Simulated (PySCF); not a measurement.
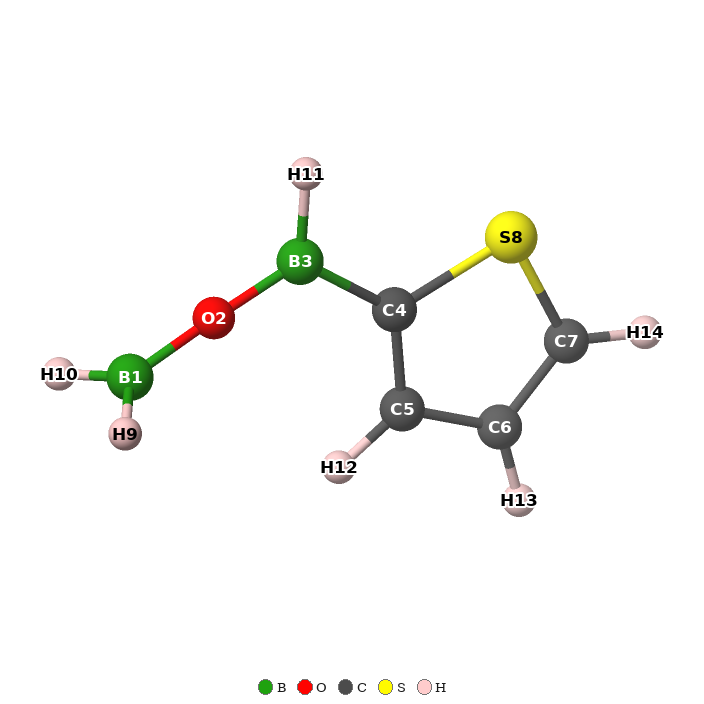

The geometry was computed by an optimisation with GFN2-xTB. No frequency run is at hand to confirm it as a minimum. Properties computed with B3LYP/pcJ-1 indirect spin-spin coupling, non-relativistic, gas phase (PySCF 2.14.0). Isotopes: 11B, 13C, 1H, 17O, 33S.

Give the spin–spin coupling constants of these pairs, with the number of bonds between them: B1/H10, B1/O2, O2/B3, B3/C4, B3/H11, B1/B3, B3/C5, B3/S8, B1/C4, B1/H11, B3/C7, B3/H12, B3/H10, B3/C6.

```
   pair  bonds apart  J (Hz)
B1, H10            1   146.6
 B1, O2            1   −32.6
 O2, B3            1   −36.0
 B3, C4            1    83.0
B3, H11            1   148.0
 B1, B3            2     7.4
 B3, C5            2     2.8
 B3, S8            2    10.9
 B1, C4            3     0.7
B1, H11            3     1.6
 B3, C7            3     4.1
B3, H12            3     2.9
B3, H10            3     1.4
 B3, C6            3     4.2
```

The geometry is semi-empirical. Around B such bond lengths and angles can be off by a tenth of an ångström or more and by several degrees, and values that hang on the shape move with them.

Time and hardware: the B3LYP/pcJ-1 indirect spin-spin coupling run behind this (14 atoms in its input) took 2.1 min on one thread of Arm Neoverse N1, with a peak memory of 1.1 GiB. The host was shared with other jobs, which can slow a run.
